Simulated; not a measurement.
| atom | x (Å) | y (Å) | z (Å) |
| --- | --- | --- | --- |
| C | -0.6949 | 0.0193 | -1.1321 |
| O | 0.1552 | 0.9966 | -0.5846 |
| H | -1.1784 | 0.4605 | -2.0047 |
| H | -1.4809 | -0.2933 | -0.4322 |
| H | -0.1492 | -0.8741 | -1.4629 |
| H | 0.5773 | 0.6257 | 0.1956 |
| C | 1.2406 | -0.2850 | 2.2003 |
| O | 1.5303 | -0.6497 | 3.2205 |

Geometry: PBE0-D4/def2-TZVP.

Level of theory: RKS PBE0-D4/def2-TZVPPD.

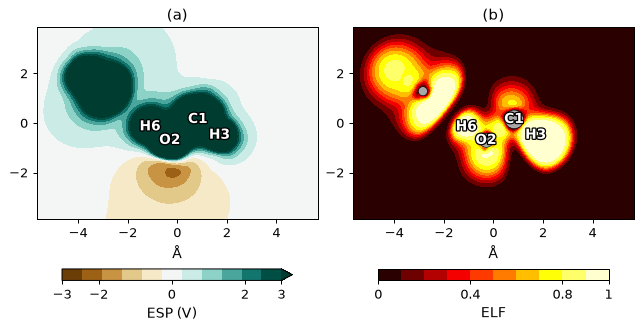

CH$_{4}$O···CO (SMILES CO.[C-]#[O+]). (a) electrostatic potential; (b) electron localisation function on the plane of atoms C1, O2 and H6. Grey discs cover the atomic cores in the ELF map.

What do the fields say about this system?

The plane passes through C, O and H nuclei. O–H (0.96 Å): the ELF climbs to about 1 towards the hydrogen, as it does in any bond to H (a covalent bond by its length). C–H (1.09 Å): the ELF climbs to about 1 towards the hydrogen: a covalent bond by its length. The ELF also peaks beside O2 and O8, away from the bonds: lone-pair regions. Outside the dense part of the complex the potential is most negative (−2.1 V) near O2.

Timing: the PBE0-D4/def2-TZVPPD run behind this (8 atoms in its input) took 1.6 s on 4 threads of Arm Neoverse V1. Command: `dft run in.yaml --threads 4 --pin off --events-out ev --progress --plain --max-ram 9574MiB`. The host was shared, so the time is rough. The program was a development build.
